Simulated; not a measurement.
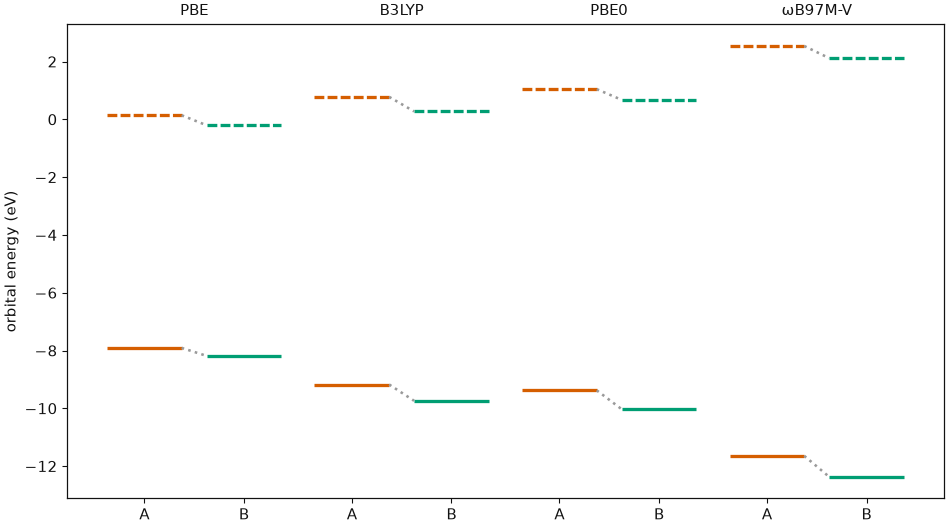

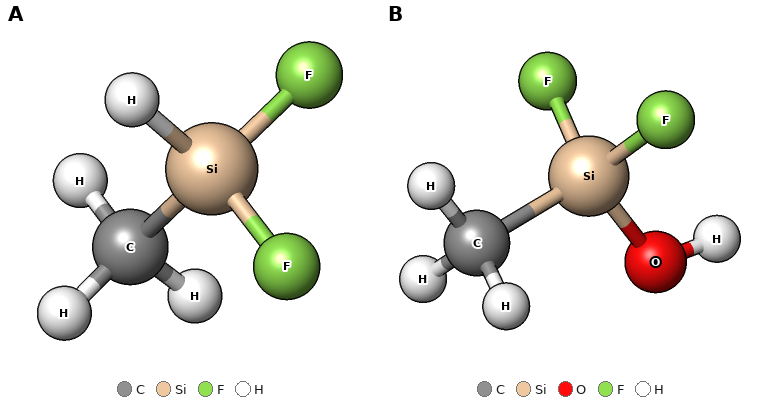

One change: A, CH₄F₂Si (SMILES C[SiH](F)F), becomes B, CH₄F₂OSi (SMILES C[Si](O)(F)F). H on Si is replaced by OH. HOMO (solid) and LUMO (dashed) computed in def2-TZVPP at PBE0-D4/def2-TZVP geometries, both minima by their frequencies, gas phase. Empty levels above zero depend strongly on the basis.

What does the change do to HOMO and LUMO?

PBE: the HOMO falls by 0.27 eV, the LUMO falls by 0.35 eV, and the separation goes from 8.05 to 7.98 eV. B3LYP: the HOMO falls by 0.56 eV, the LUMO falls by 0.50 eV, and the separation goes from 9.95 to 10.01 eV. PBE0: the HOMO falls by 0.65 eV, the LUMO falls by 0.37 eV, and the separation goes from 10.42 to 10.70 eV. ωB97M-V: the HOMO falls by 0.73 eV, the LUMO falls by 0.42 eV, and the separation goes from 14.18 to 14.49 eV.

Do the functionals agree on the effect?

They agree on the direction for both levels; the HOMO shift lies between −0.73 and −0.27 eV and the LUMO shift between −0.50 and −0.35 eV, while the separations themselves differ by up to 6.5 eV between functionals.
